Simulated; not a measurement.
# Where Y sits on Hf(0001)

Y atoms on one face of a Hf(0001) slab of four planes, one for every four atoms of the outermost plane. The atoms were relaxed with PBE. Deeper planes are drawn paler.

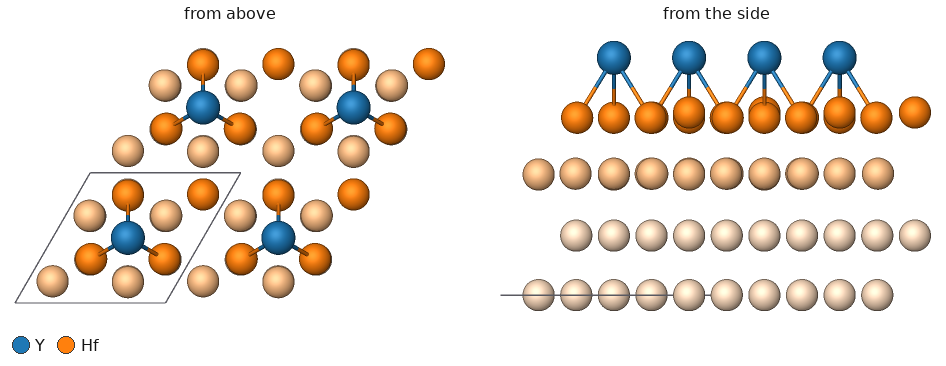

Each Y sits in a hollow between three atoms, 2.49 Å above the outermost plane of Hf, with Y–Hf distances of 3.12 Å. No atom of the second plane lies below it, which makes it the fcc hollow. Whether another site would be lower in energy isn't told by this run.

Measured cost: 9.9 min on 4 threads of Arm Neoverse V1, shared host (relaxation of atoms and DOS, PBE, YHf16, 17 atoms, k-mesh 6×6×1, cutoff 420 eV).
